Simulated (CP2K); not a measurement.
**CH2ClNOSn (SMILES O=C=[N][SnH2][Cl]): IPEA1-xTB**

What is the energy change on altering one bond length of CH2ClNOSn at IPEA1-xTB? Input form: an ASE script.

Program for the calculation: CP2K 2026.2.

3 further runs of the same task are left out: 3 that didn't finish.

**1. Starting point**

CH2ClNOSn: 7 atoms, total charge 0, spin state singlet. SMILES: `O=C=[N][SnH2][Cl]`. The shape is that of a PBE0-D4/def2-TZVP optimisation. This is one conformer, not always the lowest.

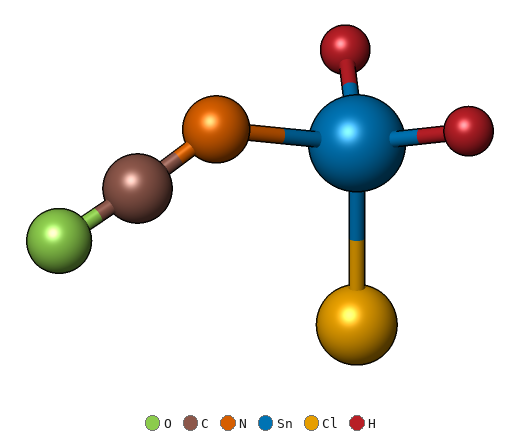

The structure, seen from a chosen angle (oxygen green, carbon brown, nitrogen orange, tin blue, chlorine amber, hydrogen red).

**2. Energy and gradient at IPEA1-xTB**

Input file job.py:

```python
import numpy as np
from ase import Atoms
from ase.calculators.cp2k import CP2K

atoms = Atoms(['O', 'C', 'N', 'Sn', 'Cl', 'H', 'H'],
              positions=[(-0.337900, -2.797800, -1.055800),
                         (-0.098100, -1.895300, -0.359700),
                         (0.169600, -1.013400, 0.414200),
                         (0.155400, 0.994200, 0.425400),
                         (-0.627400, 1.662800, -1.653100),
                         (-0.963200, 1.477700, 1.601100),
                         (1.762700, 1.504000, 0.582300)])
atoms.set_cell([14.7, 16.5, 15.3])
atoms.center()
cp2k_input = """
&FORCE_EVAL
  METHOD Quickstep
  &DFT
    CHARGE 0
    MULTIPLICITY 1
    &QS
      METHOD XTB
      EPS_DEFAULT 1.0E-10
      &XTB
        GFN_TYPE TBLITE
        &TBLITE
          METHOD IPEA1
        &END TBLITE
        CHECK_ATOMIC_CHARGES F
      &END XTB
    &END QS
    &POISSON
      PERIODIC NONE
      POISSON_SOLVER ANALYTIC
    &END POISSON
    &SCF
      SCF_GUESS ATOMIC
      EPS_SCF 1.0E-06
      MAX_SCF 150
      ADDED_MOS 2
      &DIAGONALIZATION
        ALGORITHM STANDARD
      &END DIAGONALIZATION
      &MIXING
        METHOD DIRECT_P_MIXING
        ALPHA 0.4
      &END MIXING
      &SMEAR ON
        METHOD FERMI_DIRAC
        ELECTRONIC_TEMPERATURE [K] 300
      &END SMEAR
    &END SCF
    &PRINT
      &MOMENTS
        PERIODIC F
        REFERENCE COM
        MAX_MOMENT 1
      &END MOMENTS
      &MO ON
        ENERGIES T
        OCCUPATION_NUMBERS T
        NDIGITS 6
        &EACH
          QS_SCF 0
        &END EACH
        ADD_LAST NUMERIC
      &END MO
      &HIRSHFELD OFF
      &END HIRSHFELD
    &END PRINT
  &END DFT
  &SUBSYS
  &END SUBSYS
&END FORCE_EVAL
"""
calc = CP2K(command="cp2k.psmp -s", label="molecule", inp=cp2k_input, basis_set=None, basis_set_file=None, potential_file=None, pseudo_potential=None, xc=None, cutoff=None, max_scf=None, charge=None, uks=False,
            force_eval_method=None, print_level="LOW", poisson_solver=None, stress_tensor=False)
atoms.calc = calc
e = atoms.get_potential_energy()
f = atoms.get_forces()
print(f"energy = {e:.6f} eV")
print("forces (eV/angstrom):")
for s, v in zip(atoms.get_chemical_symbols(), f):
    print(f"{s:2s} {v[0]:10.5f} {v[1]:10.5f} {v[2]:10.5f}")
```

Command:

```sh
$ OMP_NUM_THREADS=1 python job.py
```

Standard output:

```text
energy = -515.234159 eV
forces (eV/angstrom):
O     0.37249    1.29859    1.08014
C    -0.21334   -0.80810   -0.62364
N    -0.21455   -1.29915   -0.62451
Sn    0.45894    2.15793    1.28144
Cl    0.09769   -0.22766    0.25637
H     1.02853   -0.54887   -1.16304
H    -1.52976   -0.57274   -0.20677
```

molecule.out, shortened:

```text
CP2K| version string:                                       CP2K version 2026.2
[...]
 GLOBAL| Method name                                                        CP2K
[...]
 GLOBAL| Run type                                                   ENERGY_FORCE
[...]
 *** WARNING in qs_kind_types.F:2330 :: Information provided in the input ***
 *** file regarding BASIS for KIND <O> will be ignored!                   ***
 *** WARNING in qs_kind_types.F:2330 :: Information provided in the input ***
 *** file regarding BASIS for KIND <C> will be ignored!                   ***
 *** WARNING in qs_kind_types.F:2330 :: Information provided in the input ***
 *** file regarding BASIS for KIND <N> will be ignored!                   ***
 *** WARNING in qs_kind_types.F:2330 :: Information provided in the input ***
 *** file regarding BASIS for KIND <Sn> will be ignored!                  ***
[...]
 *** WARNING in qs_kind_types.F:2330 :: Information provided in the input ***
[... 87 lines left out ...]
  *** SCF run converged in    25 steps ***
[...]
 ENERGY| Total FORCE_EVAL ( QS ) energy [hartree]            -18.934507785048869
[...]
```

It took 0.86 s on 1 thread of Arm Neoverse V1, shared host.

**3. The distorted shape**

Changes to job.py since step 2:

```diff
@@ -5,17 +5,15 @@
 atoms = Atoms(['O', 'C', 'N', 'Sn', 'Cl', 'H', 'H'],
-              positions=[(-0.337900, -2.797800, -1.055800),
-                         (-0.098100, -1.895300, -0.359700),
-                         (0.169600, -1.013400, 0.414200),
-                         (0.155400, 0.994200, 0.425400),
+              positions=[(-0.063917, -3.031813, -0.328317),
+                         (0.175883, -2.129313, 0.367783),
+                         (0.443583, -1.247413, 1.141683),
+                         (0.429383, 0.760187, 1.152883),
                          (-0.627400, 1.662800, -1.653100),
-                         (-0.963200, 1.477700, 1.601100),
-                         (1.762700, 1.504000, 0.582300)])
-atoms.set_cell([14.7, 16.5, 15.3])
+                         (-0.689217, 1.243687, 2.328583),
+                         (2.036683, 1.269987, 1.309783)])
+atoms.set_cell([14.7, 16.7, 16.0])
 atoms.center()
-cp2k_input = """
+template = """
 &FORCE_EVAL
-  METHOD Quickstep
+  METHOD QS
   &DFT
-    CHARGE 0
-    MULTIPLICITY 1
     &QS
@@ -75,3 +73,3 @@
 """
-calc = CP2K(command="cp2k.psmp -s", label="molecule", inp=cp2k_input, basis_set=None, basis_set_file=None, potential_file=None, pseudo_potential=None, xc=None, cutoff=None, max_scf=None, charge=None, uks=False,
+calc = CP2K(command="cp2k.psmp -s", label="molecule", inp=template, basis_set=None, basis_set_file=None, potential_file=None, pseudo_potential=None, xc=None, cutoff=None, max_scf=None, charge=None, uks=False,
             force_eval_method=None, print_level="LOW", poisson_solver=None, stress_tensor=False)
```

Command:

```sh
$ OMP_NUM_THREADS=1 python job.py
```

Standard output:

```text
energy = -513.001868 eV
forces (eV/angstrom):
O     0.47947    1.69378    1.39004
C    -0.44388   -1.62150   -1.29048
N    -0.08036   -0.62615   -0.23366
Sn   -0.52546    2.45048   -1.34501
Cl    1.13476   -0.97267    3.01279
H     0.78284   -0.45202   -1.16472
H    -1.34737   -0.47191   -0.36896
```

molecule.out, shortened:

```text
CP2K| version string:                                       CP2K version 2026.2
[...]
 GLOBAL| Method name                                                        CP2K
[...]
 GLOBAL| Run type                                                   ENERGY_FORCE
[...]
 *** WARNING in qs_kind_types.F:2330 :: Information provided in the input ***
 *** file regarding BASIS for KIND <O> will be ignored!                   ***
 *** WARNING in qs_kind_types.F:2330 :: Information provided in the input ***
 *** file regarding BASIS for KIND <C> will be ignored!                   ***
 *** WARNING in qs_kind_types.F:2330 :: Information provided in the input ***
 *** file regarding BASIS for KIND <N> will be ignored!                   ***
 *** WARNING in qs_kind_types.F:2330 :: Information provided in the input ***
 *** file regarding BASIS for KIND <Sn> will be ignored!                  ***
[...]
 *** WARNING in qs_kind_types.F:2330 :: Information provided in the input ***
[... 81 lines left out ...]
  *** SCF run converged in    19 steps ***
[...]
 ENERGY| Total FORCE_EVAL ( QS ) energy [hartree]            -18.852472561182999
[...]
```

Run time: 0.85 s. Hardware: 1 thread of Arm Neoverse V1, shared host.

**4. Results**

Level: IPEA1-xTB.

| quantity | value |
| --- | --- |
| first shape: total energy | -18.93451 Eh |
| first shape: dipole moment (from atomic charges alone) | 3.54 D |
| first shape: HOMO energy | -12.91 eV |
| first shape: LUMO energy | -7.06 eV |
| first shape: HOMO–LUMO gap | 5.85 eV |
| distorted shape: total energy | -18.85247 Eh |
| distorted shape: dipole moment (from atomic charges alone) | 5.94 D |
| distorted shape: HOMO energy | -12.49 eV |
| distorted shape: LUMO energy | -9.62 eV |
| distorted shape: HOMO–LUMO gap | 2.87 eV |
| energy change with the Sn4–Cl5 bond stretched from 2.319 to 3.131 Å | 2.232 eV |

What this shows: With the Sn4–Cl5 bond stretched from 2.319 to 3.131 Å the energy rises by 2.23 eV (215 kJ/mol). The first shape isn't relaxed at this level, so the change isn't measured from a minimum. The dipole (first shape) comes from point charges on the atoms alone, without atomic dipoles, so it is partial. The dipole (distorted shape) comes from point charges on the atoms alone, without atomic dipoles, so it is partial.
